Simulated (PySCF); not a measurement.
**C2H8O2Si (SMILES CO[SiH2]OC): density, localisation and related maps**

The calculation's input:

```
{"job": {"kind": "nmr", "xc": "PBE0", "basis": "pcSseg-1"}, "charge": 0, "multiplicity": 1}
C      2.104555     0.262100     0.322561
O      1.123476     0.614912    -0.614316
Si    -0.081280    -0.407268    -1.118211
O     -1.135389    -0.793572     0.101215
C     -2.027870     0.110865     0.691179
H      2.673158    -0.632752     0.008401
H      1.670385     0.056426     1.317146
H      2.814578     1.096578     0.424798
H     -0.782074     0.336110    -2.200105
H      0.485470    -1.711432    -1.556015
H     -2.583350     0.699372    -0.062644
H     -2.761185    -0.450398     1.290212
H     -1.509264     0.820019     1.360318
```

Launched as:

```sh
OMP_NUM_THREADS=1 python probes_run.py task.json out
```

Geometry: PBE0-D3(BJ)/def2-SVP.

These are results of PBE0/pcSseg-1, SCF density, gas phase, non-relativistic in PySCF 2.14.0, not measurements.

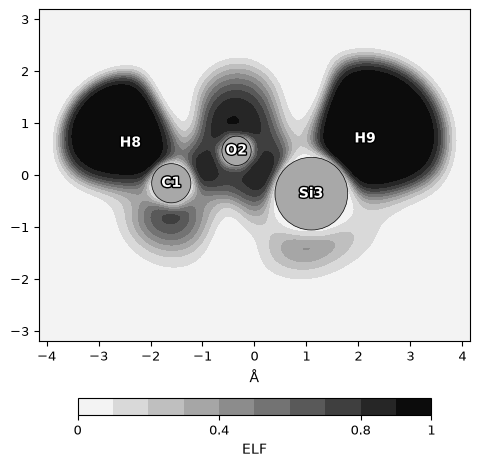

Figure 1. Electron localisation function on the plane of atoms C1, O2 and Si3. Grey discs cover the atomic cores.

> Interpret the plot.

The section cuts through C, O, Si and H sites. C–O (1.40 Å): the ELF peaks at about 0.90 between the atoms (a polar covalent bond). Si–O (1.66 Å): the ELF peaks at about 0.85 between the atoms, as expected for a shared but strongly polarised pair. C–H (1.10 Å): the ELF climbs to about 1 towards the hydrogen, as it does in any bond to H: a covalent bond by its length. Si–H (1.49 Å): the ELF climbs to about 1 towards the hydrogen. The ELF also peaks beside O2, away from the bonds: lone-pair regions.

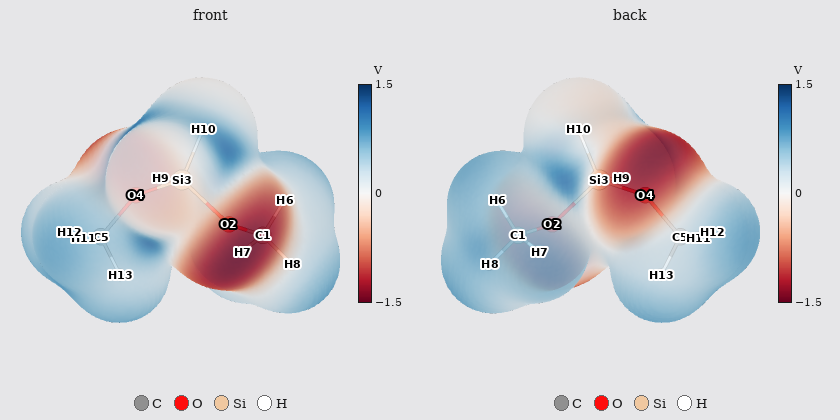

Figure 2. The molecular electrostatic potential painted on the density surface at 0.002 e/bohr³, seen from the front and from behind; the colour scale runs from red (negative) to blue (positive).

> Where is the surface potential most negative and most positive?

The most negative region (about −1.4 V) lies over O2 and O4, the most positive (about +1.0 V) over Si3.

> How polar is the molecule by this calculation?

Its dipole moment is 0.99 D.

Timing: the PBE0/pcSseg-1 NMR shielding run behind this (13 atoms in its input) took 21 s on one thread of Intel Xeon Platinum 8259CL, with a peak memory of 0.64 GiB. The host was shared with other jobs, which can slow a run.
